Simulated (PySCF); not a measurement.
**CH₆N₂, SMILES `CNN`: what the electrons do**

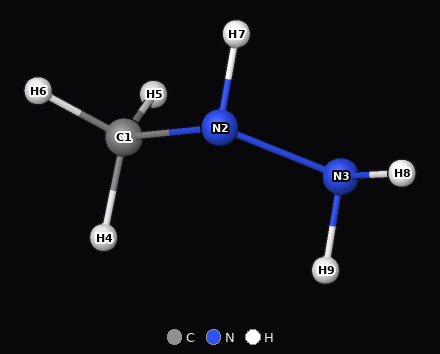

The molecule, with its atoms numbered as below. No frequency check shows the geometry to be a minimum.

Cartesian coordinates (Å):

```
C1       1.1903   -0.2173    0.0375
N2      -0.0202    0.5489   -0.1971
N3      -1.1860   -0.2669    0.1508
H4       1.2335   -1.0255   -0.6942
H5       1.2417   -0.6527    1.0428
H6       2.0429    0.4406   -0.1166
H7      -0.0449    1.3287    0.4610
H8      -1.9992    0.2945   -0.0971
H9      -1.1727   -1.0554   -0.4965
```

### 1. Bonding charge

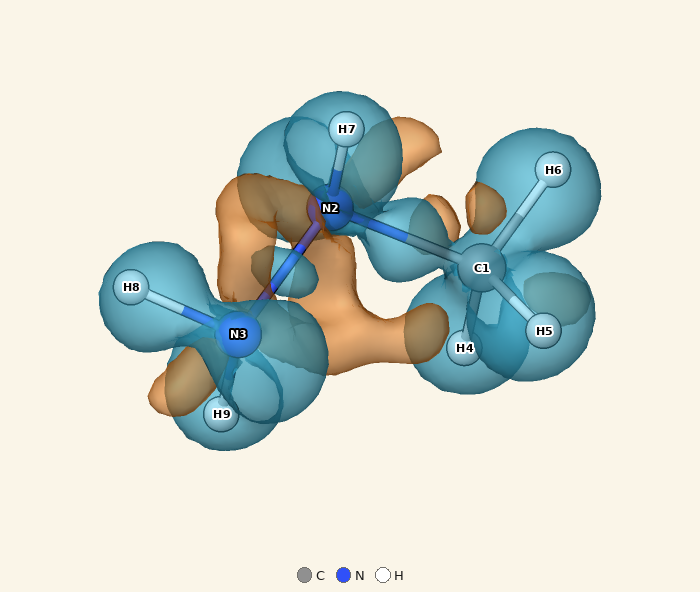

Deformation density (molecule less spherical, spin-averaged free atoms at the same positions), surfaces at ±0.1 e/Å³; light blue: gain, orange: loss.

Computed with PySCF, B3LYP/cc-pVDZ, geometry: GFN2-xTB.

Question: Describe the bonding that the map shows.

Answer: N2–H7: +0.83 e/Å³ at the bond critical point (bond length 1.02 Å, Mayer order 1.0). N3–H8: +0.82 e/Å³ at the bond critical point (bond length 1.02 Å, Mayer order 1.0). N3–H9: +0.81 e/Å³ at the bond critical point (bond length 1.02 Å, Mayer order 1.0). C1–H6: +0.68 e/Å³ at the bond critical point (bond length 1.09 Å, Mayer order 1.0). C1–H4: +0.67 e/Å³ at the bond critical point (bond length 1.09 Å, Mayer order 1.0). C1–H5: +0.67 e/Å³ at the bond critical point (bond length 1.10 Å, Mayer order 1.0). C1–N2: +0.33 e/Å³ at the bond critical point (bond length 1.45 Å, Mayer order 1.1). N2–N3: +0.27 e/Å³ at the bond critical point (bond length 1.47 Å, Mayer order 1.0). In all, 1.9 electrons gather in the regions of gain relative to the promolecule.

Question: Where do the Hirshfeld charges lie?

Answer: The highest Hirshfeld charge is on H8 (+0.10 e), the lowest on N3 (−0.20 e).

### 2. Bond critical points

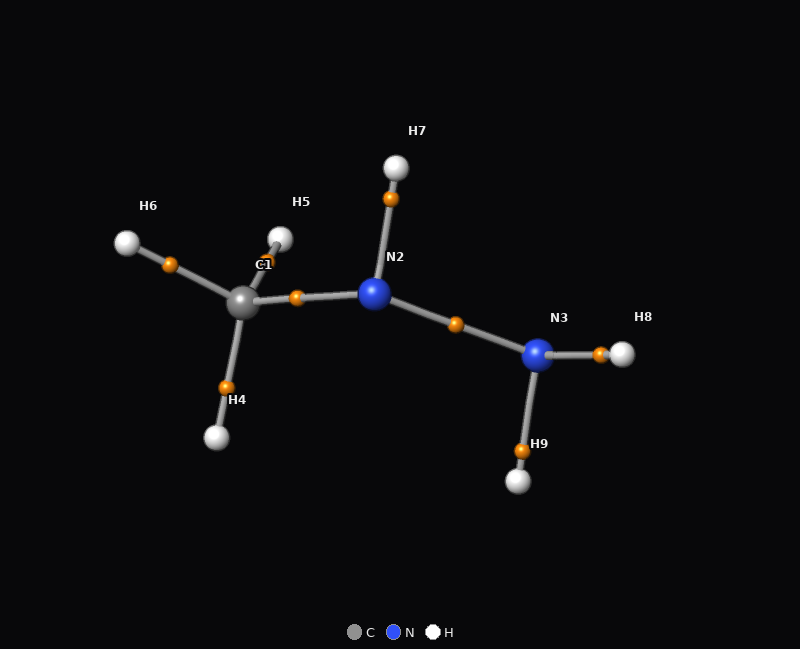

Molecular graph of the electron density (QTAIM): bond paths, bond critical points (orange), ring points (yellow, if any); weak paths are dashed.

Question: How many critical points of each kind are there, and does the count close?

Answer: 9 nuclei, 8 bond, 0 ring and 0 cage critical points: 9 − 8 + 0 − 0 = 1, as the Poincaré–Hopf relation requires.

Question: Give the properties at the bond critical points.

Answer:
```
 bond  length (Å)  ρ (a.u.)  ∇²ρ (a.u.)     ε  H (a.u.)
N2–H7       1.021     0.334       −1.50  0.05    −0.427
N3–H8       1.019     0.333       −1.50  0.04    −0.427
N3–H9       1.020     0.331       −1.49  0.05    −0.424
N2–N3       1.465     0.288       −0.53  0.14    −0.259
C1–H6       1.088     0.278       −1.02  0.03    −0.298
C1–H4       1.091     0.277       −1.00  0.03    −0.295
C1–H5       1.097     0.274       −0.98  0.03    −0.288
C1–N2       1.452     0.273       −0.72  0.05    −0.299
```

Question: What kind of interaction is C1–H5?

Answer: Shared-shell (covalent): ρ = 0.274, ∇²ρ = −0.98, H = −0.288 a.u.

### 3. Local ionisation energy

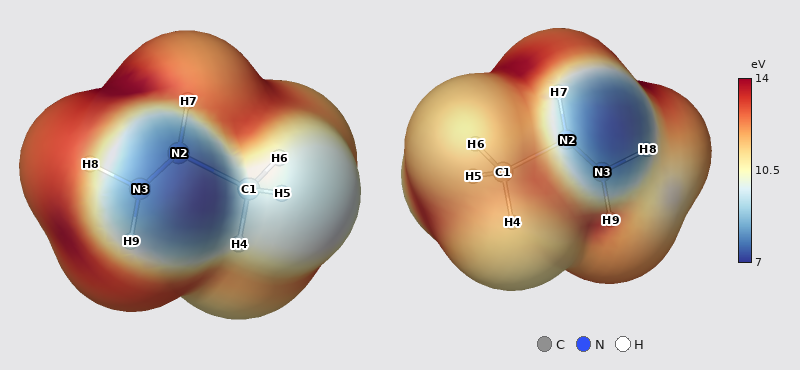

Average local ionisation energy on the surface of electron density 0.001 a.u. (back view left, front view right).

Question: Where are the most loosely bound electrons on this surface?

Answer: The lowest value is 7.2 eV, 1.9 Å from N3. Further minima include 7.2 eV, 1.9 Å from N2; 9.3 eV, 1.4 Å from H5; 10.8 eV, 1.4 Å from H4. For comparison, the highest occupied orbital lies at −5.0 eV.

Question: What volume does the surface enclose, and what is the dipole moment?

Answer: About 74 Å³; the dipole moment is 0.3 D.

### 4. Excited states

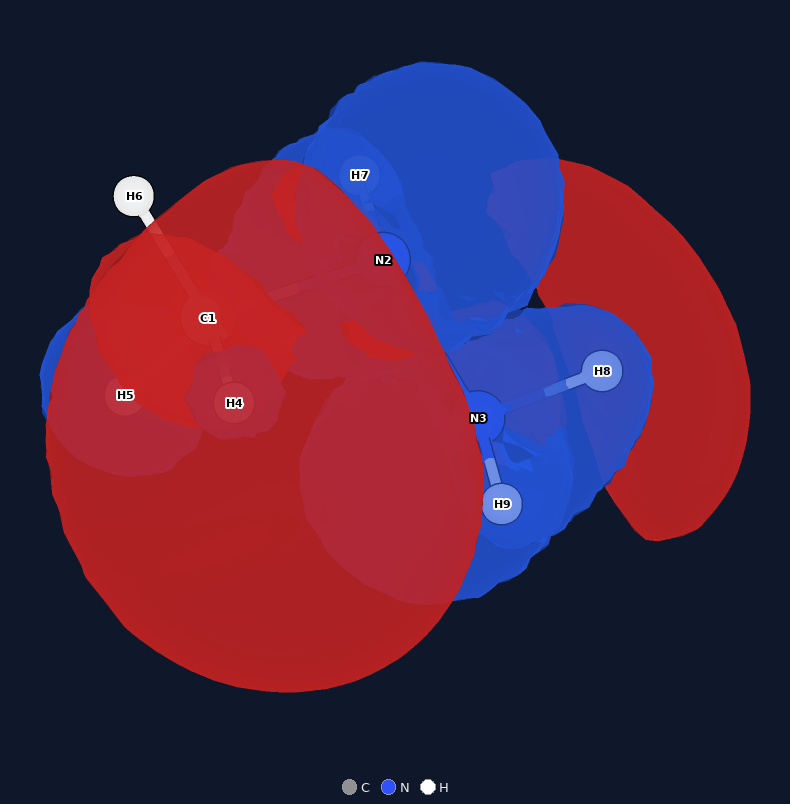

Unrelaxed difference density of S₃ less the ground state (TDA singlet states), ±0.01 e/Å³; red: gain, blue: loss.

Method: LC-wPBE/6-31+G*; geometry: GFN2-xTB; program: PySCF.

Question: How does the charge move on excitation?

Answer: 0.85 e is displaced in all, largely into diffuse regions outside the molecule. The state: 6.88 eV (180 nm), f = 0.011, diffuse (Rydberg-like) orbital; the leading pair carries 98 %; hole on N2 (44 %), N3 (35 %) and C1 (6 %), electron on C1 (29 %), H4 (17 %) and N3 (15 %) (atom shares of so diffuse an orbital are rough); their centroids lie 1.1 Å apart.

### 5. In an electric field

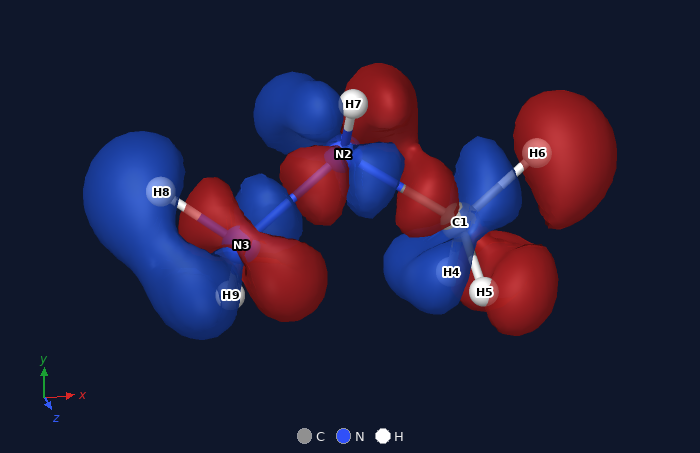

Change of the electron density in a uniform field of 0.41 V/Å, surfaces at ±0.004 e/Å³ (blue: gain, red: loss).

Level of theory: PBE0/def2-SVPD (PySCF), at a geometry from GFN2-xTB.

Question: Along which Cartesian direction does the field point?

Answer: Along +x: electrons gather on the −x side, against the field.

Question: How large is the response?

Answer: The induced dipole is 0.79 D (along the field); α along this axis, from the fields in both directions, is 39 bohr³ (5.8 Å³).

Question: Which atoms gain and lose the most charge?

Answer: Electrons gather most on H8 (Hirshfeld charge changes by −0.018 e) and leave H6 most (+0.015 e); 0.079 electrons are displaced in all.

### 6. Removing or adding an electron

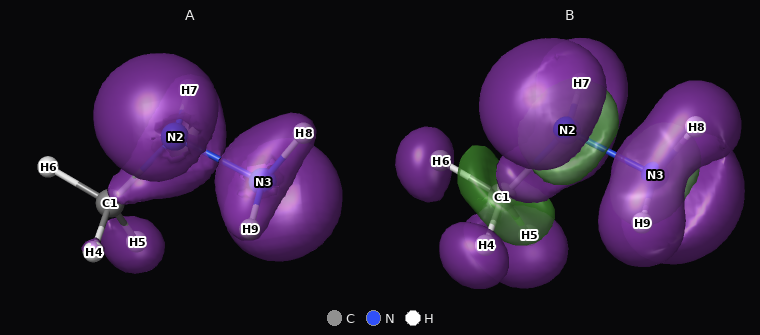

The Fukui function f⁻ from two separate SCF calculations and the density of the HOMO, at ±0.02 e/Å³ (purple positive, green negative).

PySCF calculation, PBE/def2-SVPD, gas phase; geometry: GFN2-xTB.

Question: Which panel is which, and how good is the frozen-orbital picture?

Answer: B is f⁻ (it has negative regions), A the HOMO density. The HOMO lies on N2 (44 %), N3 (35 %) and C1 (5 %); f⁻ (Hirshfeld-condensed) is largest on N2 (0.25) and N3 (0.23); the vertical ionisation energy is 7.98 eV. Relaxation shifts 31 % of the electron between atoms. The orbital energy is −4.22 eV.

### 7. Localised orbitals

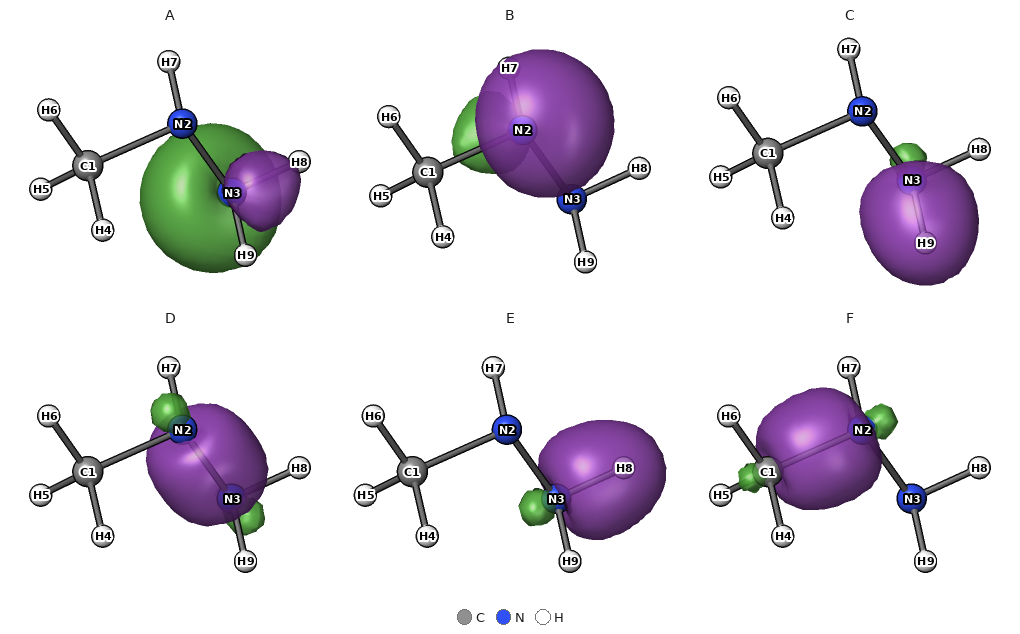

Pipek–Mezey orbitals, occupied; each surface holds about 80 % of the orbital's density. Energies are diagonal elements of the Fock matrix.

Level of theory: r2SCAN/def2-SVPD (PySCF), at a geometry from GFN2-xTB.

Question: Name the orbitals, with their atomic make-up and energies.

Answer: By panel:
- A: lone pair on N3 (sp2.6-type) (N3 98 %; −7.7 eV)
- B: lone pair on N2 (sp2.7-type) (N2 97 %; −7.5 eV)
- C: σ bond N3–H9 (N3 61 %, H9 39 %; −15.3 eV)
- D: σ bond N3–N2 (N3 50 %, N2 49 %; −16.0 eV)
- E: σ bond N3–H8 (N3 61 %, H8 39 %; −15.3 eV)
- F: σ bond N2–C1 (N2 57 %, C1 43 %; −15.9 eV)

Question: How do all the valence pairs divide up?

Answer: 10 pairs: 8 σ bonds and 2 lone pairs.

The PySCF runs shown took 16 s, 60 s, 33 s, 5.9 min and 46 s on 1 thread of Arm Neoverse V1, on a shared host.
